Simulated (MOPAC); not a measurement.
## Run report: BBrClF, geometry relaxation

BBrClF, computed with MNDOD, closed shell (MOPAC 23.2.5).

The atoms were displaced at random from an optimised geometry.

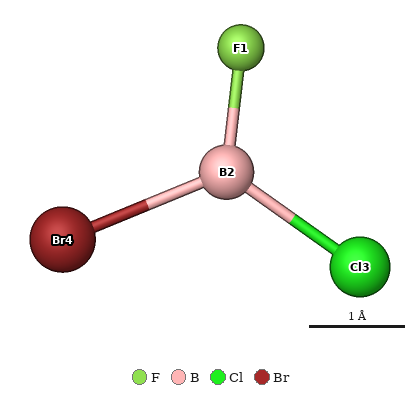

Fig. 1: The input geometry (ball-and-stick view, seen on its broad side; atoms are numbered from 1 in the order of the input). Bond lengths as drawn: B–Br 1.88 Å, B–Cl 1.74 Å and B–F 1.32 Å.

### Summary

| quantity | value |
| --- | --- |
| outcome | converged |
| total energy | −39.212589 hartree |
| dispersion energy | 0.000000 hartree |
| heat of formation | −137.67 kcal/mol |
| basis functions | 26 |
| largest force | 0.001 eV/Å |
| HOMO | −10.85 eV |
| LUMO | −0.73 eV |
| dipole moment | 0.49 D |
| hardware | 1 thread of Arm Neoverse V1, 24 GiB of memory available, shared host |
| peak memory | 0.09 GiB |

### Remarks

MOPAC's energies along a path are heats of formation.

### Input file (input.mop)
```
MNDOD DISP PRECISE BONDS GNORM=0.02 CYCLES=300 AUX(PRECISION=6) T=10M THREADS=1


F     -0.037058 +1    -1.345550 +1    -0.546547 +1
B     -0.001361 +1    -0.127765 +1    -0.027177 +1
Cl    -0.376016 +1     0.071016 +1     1.658777 +1
Br     0.464480 +1     1.319839 +1    -1.134788 +1
```

Launched with:
```bash
mopac input.mop
```

### Log
```
MOPAC v23.2.5
MNDOD CALCULATION RESULTS

 *  MNDOD      - The MNDOD Hamiltonian to be used
 *  PRECISE    - TIGHTER CRITERIA TO BE USED
 *  THREADS=1  - MULTI-THREADING NOT USED
 *  CYCLES=    - DO A MAXIMUM OF 300 STEPS
 *  GNORM      - EXIT WHEN GRADIENT NORM DROPS BELOW 0.020
 *  AUX        - OUTPUT AUXILIARY INFORMATION
 *  DISP       - PRINT DISPERSION AND HYDROGEN BOND ENERGIES
 *  BONDS      - FINAL BOND-ORDER MATRIX TO BE PRINTED
MNDOD DISP PRECISE BONDS GNORM=0.02 CYCLES=300 AUX(PRECISION=6) T=10M THREADS=1

   ATOM   CHEMICAL          X               Y               Z
  NUMBER   SYMBOL      (ANGSTROMS)     (ANGSTROMS)     (ANGSTROMS)

     1       F         -0.03705800  *  -1.34555000  *  -0.54654700  *
     2       B         -0.00136100  *  -0.12776500  *  -0.02717700  *
     3      Cl         -0.37601600  *   0.07101600  *   1.65877700  *
     4      Br          0.46448000  *   1.31983900  *  -1.13478800  *

          CARTESIAN COORDINATES

    NO.       ATOM           X           Y           Z

     1         F         -0.0371     -1.3456     -0.5465
     2         B         -0.0014     -0.1278     -0.0272
     3        Cl         -0.3760      0.0710      1.6588
     4        Br          0.4645      1.3198     -1.1348

           Empirical Formula: F B Cl Br  =     4 atoms

      MOLECULAR POINT GROUP   :   Cs

      RHF CALCULATION, NO. OF DOUBLY OCCUPIED LEVELS = 12

          Geometry optimization using EF

          DIAGONAL MATRIX USED AS START HESSIAN
```

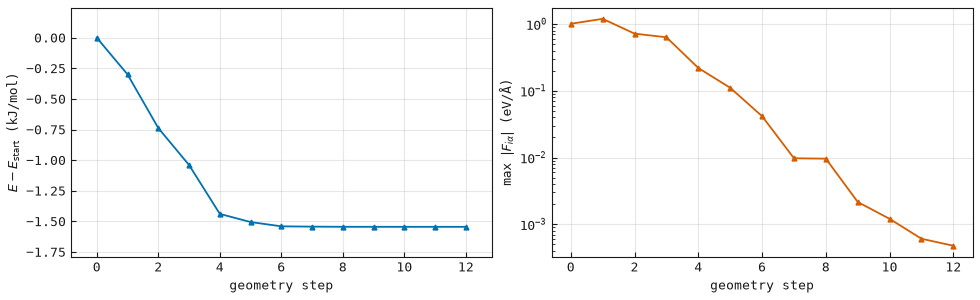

Fig. 2: Progress of the relaxation, step by step (steps are counted from 0).

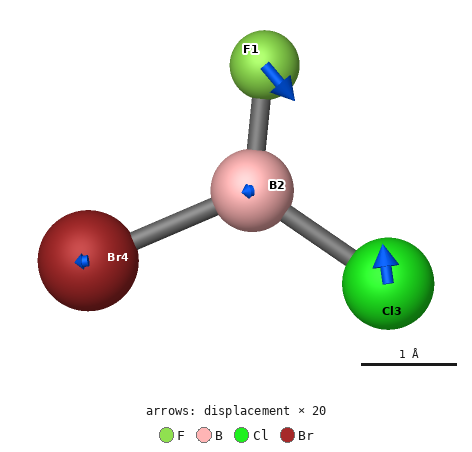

Fig. 3: The starting structure with the displacements as blue arrows, magnified 20 times (ball-and-stick view, seen at a tilt). The two geometries are laid on each other by the best rigid fit. Over 12 geometry steps the energy falls by 1.54 kJ/mol. Largest force component: 1 eV/Å at the start, 0.00048 eV/Å at the end. The largest move after the best rigid fit is that of F1, 0.025 Å. By element the largest moves are F 0.025 Å, Cl 0.021 Å, Br 0.008 Å, B 0.006 Å. Among the contacts that change: F1–B2 1.324 → 1.309 Å, B2–Cl3 1.738 → 1.728 Å. (Atoms are counted from 1 in the order of the input.)

```
 CYCLE:     1 TIME:   0.008 TIME LEFT: 10.00M  GRAD.:    35.978 HEAT: -137.3005
 CYCLE:     2 TIME:   0.008 TIME LEFT: 10.00M  GRAD.:    39.660 HEAT: -137.3721
 CYCLE:     3 TIME:   0.000 TIME LEFT: 10.00M  GRAD.:    23.435 HEAT: -137.4768
 CYCLE:     4 TIME:   0.008 TIME LEFT: 10.00M  GRAD.:    22.319 HEAT: -137.5489
 CYCLE:     5 TIME:   0.000 TIME LEFT: 10.00M  GRAD.:     7.227 HEAT: -137.6444
 CYCLE:     6 TIME:   0.000 TIME LEFT: 10.00M  GRAD.:     4.512 HEAT: -137.6603
 CYCLE:     7 TIME:   0.008 TIME LEFT: 10.00M  GRAD.:     1.288 HEAT: -137.6686
 CYCLE:     8 TIME:   0.000 TIME LEFT: 10.00M  GRAD.:     0.412 HEAT: -137.6693
 CYCLE:     9 TIME:   0.000 TIME LEFT: 10.00M  GRAD.:     0.322 HEAT: -137.6696
 CYCLE:    10 TIME:   0.000 TIME LEFT: 10.00M  GRAD.:     0.080 HEAT: -137.6696
 CYCLE:    11 TIME:   0.008 TIME LEFT: 10.00M  GRAD.:     0.037 HEAT: -137.6696
 CYCLE:    12 TIME:   0.000 TIME LEFT: 10.00M  GRAD.:     0.021 HEAT: -137.6696
 CYCLE:    13 TIME:   0.000 TIME LEFT: 10.00M  GRAD.:     0.015 HEAT: -137.6696

     GRADIENT =  0.01458 IS LESS THAN CUTOFF =  0.02000

 -------------------------------------------------------------------------------
 MNDOD DISP PRECISE BONDS GNORM=0.02 CYCLES=300 AUX(PRECISION=6) T=10M THREADS=1

     GEOMETRY OPTIMISED USING EIGENVECTOR FOLLOWING (EF).
     SCF FIELD WAS ACHIEVED

                              MNDOD CALCULATION

          FINAL HEAT OF FORMATION =       -137.66962 KCAL/MOL =    -576.00967 KJ/MOL

          TOTAL ENERGY            =     -24606.75368 KCAL/MOL = ELECTRONIC ENERGY + CORE-CORE REPULSION
          ENERGY OF ATOMS         =      24469.08407 KCAL/MOL
                              SUM =       -137.66962 KCAL/MOL
          DISPERSION ENERGY       =          0.00000 KCAL/MOL
                              SUM =       -137.66962 KCAL/MOL = FINAL HEAT OF FORMATION

          TOTAL ENERGY            =      -1067.02891 EV
          ELECTRONIC ENERGY       =      -2248.33738 EV
          CORE-CORE REPULSION     =       1181.30847 EV
          COSMO AREA              =        109.26 SQUARE ANGSTROMS
          COSMO VOLUME            =         94.91 CUBIC ANGSTROMS

          GRADIENT NORM           =          0.01458          =       0.00729 PER ATOM
          IONIZATION POTENTIAL    =         10.849284 EV
          HOMO LUMO ENERGIES (EV) =        -10.849 -0.731
          NO. OF FILLED LEVELS    =         12
          MOLECULAR WEIGHT        =        145.1654         POINT GROUP:  Cs

          MOLECULAR DIMENSIONS (Angstroms)

            Atom       Atom       Distance
           Br     4   Cl     3     3.17620
           Cl     3    F     1     2.16551
           Cl     3    B     2     0.00001

          SCF CALCULATIONS        =         16

          WALL-CLOCK TIME         =      0.047 SECONDS
          COMPUTATION TIME        =      0.044 SECONDS

   ATOM   CHEMICAL          X               Y               Z
  NUMBER   SYMBOL      (ANGSTROMS)     (ANGSTROMS)     (ANGSTROMS)

     1       F         -0.04289802  *  -1.33592522  *  -0.52097466  *
     2       B          0.00269303  *  -0.12399349  *  -0.02833800  *
     3      Cl         -0.37604203  *   0.05590100  *   1.64808841  *
     4      Br          0.46585387  *   1.32382680  *  -1.13971063  *

                             CARTESIAN COORDINATES

   1    F       -0.042898019    -1.335925222    -0.520974659
   2    B        0.002693035    -0.123993491    -0.028338000
   3   Cl       -0.376042030     0.055900998     1.648088406
   4   Br        0.465853870     1.323826797    -1.139710626

           Empirical Formula: F B Cl Br  =     4 atoms

      MOLECULAR POINT GROUP   :   Cs

                  EIGENVALUES
 -48.11609 -24.61153 -21.68472 -19.05779 -17.72508 -17.11546 -15.61047 -13.34429
 -12.44226 -11.70449 -10.98902 -10.84928  -0.73056   0.23398   3.16899   5.91386
  19.45987  19.47322  19.53357  19.58152  19.72160  35.57976  35.64266  35.64395
  35.65227  35.79901

              NET ATOMIC CHARGES AND DIPOLE CONTRIBUTIONS

  ATOM NO.   TYPE          CHARGE      No. of ELECS.   s-Pop       p-Pop       d-Pop
    1          F          -0.121918        7.1219     1.81448     5.30744
    2          B           0.017220        2.9828     1.15125     1.83153
    3         Cl           0.039644        6.9604     1.93281     4.99282     0.03472
    4         Br           0.065054        6.9349     1.93005     4.98715     0.01775
 DIPOLE           X         Y         Z       TOTAL
 POINT-CHG.     0.099     1.196     0.260     1.228
 HYBRID        -0.136    -0.852     0.088     0.868
 SUM           -0.037     0.344     0.348     0.491

          ATOMIC ORBITAL ELECTRON POPULATIONS

     Atom    s        px        py        pz      x^2-y^2     xz        z^2       yz        xy
    1  F   1.81448   1.82912   1.60337   1.87495
    2  B   1.15125   0.45520   0.65932   0.71702
    3 Cl   1.93281   1.81902   1.95756   1.21625   0.00156   0.00767   0.01152   0.01292   0.00104
    4 Br   1.93005   1.84027   1.47966   1.66722   0.00520   0.00161   0.00388   0.00448   0.00258

          BONDING CONTRIBUTION OF EACH M.O.

  0.9784  1.2569  1.1138  0.7447  0.7651  0.1651  0.4035  0.9156  0.4801  0.2341
  0.2662  0.1032 -2.2699 -1.4745 -1.8166 -1.6566 -0.0021 -0.0037 -0.0251 -0.0471
 -0.0664 -0.0086 -0.0011 -0.0071 -0.0139 -0.0340

            (VALENCIES)   BOND ORDERS

     1  F     (1.328)     2  B 1.147     3 Cl 0.099     4 Br 0.081

     2  B     (3.417)     3 Cl 1.176     1  F 1.147     4 Br 1.094

     3 Cl     (1.391)     2  B 1.176     4 Br 0.116     1  F 0.099

     4 Br     (1.291)     2  B 1.094     3 Cl 0.116     1  F 0.081

 *                    *
 * JOB ENDED NORMALLY *
 *                    *

 TOTAL JOB TIME:             0.05 SECONDS

 == MOPAC DONE ==
```

### Trajectory as extended XYZ (Å, eV, eV/Å), 13 frames, from step=0 to step=12
```
4
Properties=species:S:1:pos:R:3:forces:R:3 step=0 energy=-5.95391
F    -0.0371   -1.3456   -0.5465   -0.0354   1.0126   0.6495
B    -0.0014   -0.1278   -0.0272   -0.0341  -0.8291  -0.1713
Cl   -0.3760    0.0710    1.6588    0.0737  -0.2062  -0.4680
Br    0.4645    1.3198   -1.1348   -0.0042   0.0227  -0.0102
4
Properties=species:S:1:pos:R:3:forces:R:3 step=1 energy=-5.95702
F    -0.0382   -1.3301   -0.5340   -0.0842  -1.0902  -0.2981
B    -0.0019   -0.1408   -0.0303    0.0830   1.1998   0.4378
Cl   -0.3746    0.0673    1.6505    0.0080  -0.1236  -0.1400
Br    0.4643    1.3196   -1.1343   -0.0067   0.0139   0.0003
4
Properties=species:S:1:pos:R:3:forces:R:3 step=2 energy=-5.96156
F    -0.0414   -1.3370   -0.5262   -0.0182   0.0874   0.1035
B    -0.0015   -0.1279   -0.0183    0.1708  -0.1091  -0.7204
Cl   -0.3720    0.0631    1.6361   -0.1598   0.0055   0.6534
Br    0.4640    1.3209   -1.1329    0.0072   0.0162  -0.0365
4
Properties=species:S:1:pos:R:3:forces:R:3 step=3 energy=-5.96469
F    -0.0417   -1.3429   -0.5248    0.0029   0.5400   0.2116
B     0.0011   -0.1202   -0.0375   -0.0951  -0.6349   0.2278
Cl   -0.3748    0.0611    1.6491    0.0441  -0.0629  -0.2776
Br    0.4650    1.3224   -1.1351    0.0480   0.1578  -0.1618
4
Properties=species:S:1:pos:R:3:forces:R:3 step=4 energy=-5.96882
F    -0.0420   -1.3383   -0.5246   -0.0160  -0.0488   0.0177
B     0.0005   -0.1299   -0.0277    0.0398   0.2201   0.0134
Cl   -0.3763    0.0584    1.6515    0.0200  -0.0439  -0.1254
Br    0.4664    1.3255   -1.1404   -0.0438  -0.1274   0.0943
4
Properties=species:S:1:pos:R:3:forces:R:3 step=5 energy=-5.96952
F    -0.0425   -1.3363   -0.5204   -0.0094  -0.1112  -0.0545
B     0.0011   -0.1250   -0.0301    0.0234   0.0573   0.0140
Cl   -0.3745    0.0581    1.6442   -0.0309  -0.0001   0.1036
Br    0.4652    1.3229   -1.1367    0.0168   0.0540  -0.0630
4
Properties=species:S:1:pos:R:3:forces:R:3 step=6 energy=-5.96988
F    -0.0427   -1.3376   -0.5212   -0.0032   0.0417   0.0134
B     0.0014   -0.1248   -0.0292    0.0130  -0.0259  -0.0110
Cl   -0.3755    0.0571    1.6473   -0.0062  -0.0079   0.0038
Br    0.4658    1.3241   -1.1388   -0.0036  -0.0079  -0.0062
4
Properties=species:S:1:pos:R:3:forces:R:3 step=7 energy=-5.96990
F    -0.0427   -1.3368   -0.5212   -0.0036   0.0047   0.0010
B     0.0018   -0.1247   -0.0290    0.0098   0.0074   0.0047
Cl   -0.3757    0.0567    1.6477   -0.0032  -0.0062  -0.0028
Br    0.4658    1.3240   -1.1391   -0.0030  -0.0060  -0.0029
4
Properties=species:S:1:pos:R:3:forces:R:3 step=8 energy=-5.96992
F    -0.0428   -1.3361   -0.5210   -0.0019  -0.0065  -0.0028
B     0.0023   -0.1242   -0.0285    0.0045   0.0096   0.0042
Cl   -0.3759    0.0561    1.6480   -0.0013  -0.0015  -0.0008
Br    0.4659    1.3239   -1.1396   -0.0013  -0.0016  -0.0006
4
Properties=species:S:1:pos:R:3:forces:R:3 step=9 energy=-5.96992
F    -0.0429   -1.3359   -0.5210   -0.0007  -0.0022  -0.0009
B     0.0026   -0.1239   -0.0283    0.0014   0.0016   0.0009
Cl   -0.3760    0.0558    1.6481   -0.0003   0.0003  -0.0002
Br    0.4659    1.3238   -1.1397   -0.0004   0.0003   0.0002
4
Properties=species:S:1:pos:R:3:forces:R:3 step=10 energy=-5.96992
F    -0.0429   -1.3359   -0.5210   -0.0001   0.0006   0.0003
B     0.0026   -0.1239   -0.0283    0.0003  -0.0012  -0.0005
Cl   -0.3760    0.0558    1.6481    0.0000   0.0003   0.0000
Br    0.4659    1.3238   -1.1397   -0.0001   0.0003   0.0002
4
Properties=species:S:1:pos:R:3:forces:R:3 step=11 energy=-5.96992
F    -0.0429   -1.3359   -0.5210   -0.0002   0.0004   0.0002
B     0.0026   -0.1240   -0.0283    0.0004  -0.0006  -0.0002
Cl   -0.3760    0.0559    1.6481   -0.0001   0.0001   0.0000
Br    0.4659    1.3238   -1.1397   -0.0001   0.0001   0.0000
4
Properties=species:S:1:pos:R:3:forces:R:3 step=12 energy=-5.96992
F    -0.0429   -1.3359   -0.5210    0.0001  -0.0002  -0.0001
B     0.0027   -0.1240   -0.0283   -0.0002   0.0005   0.0002
Cl   -0.3760    0.0559    1.6481    0.0000  -0.0001   0.0000
Br    0.4659    1.3238   -1.1397    0.0001  -0.0001  -0.0001
```

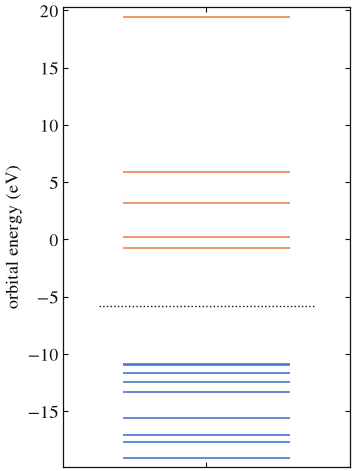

Fig. 4: Orbital energies near the frontier; the dotted line parts filled from empty levels, and levels within 0.02 eV of each other stand side by side. Highest filled −10.85 eV, lowest empty −0.73 eV, 10.12 eV apart.
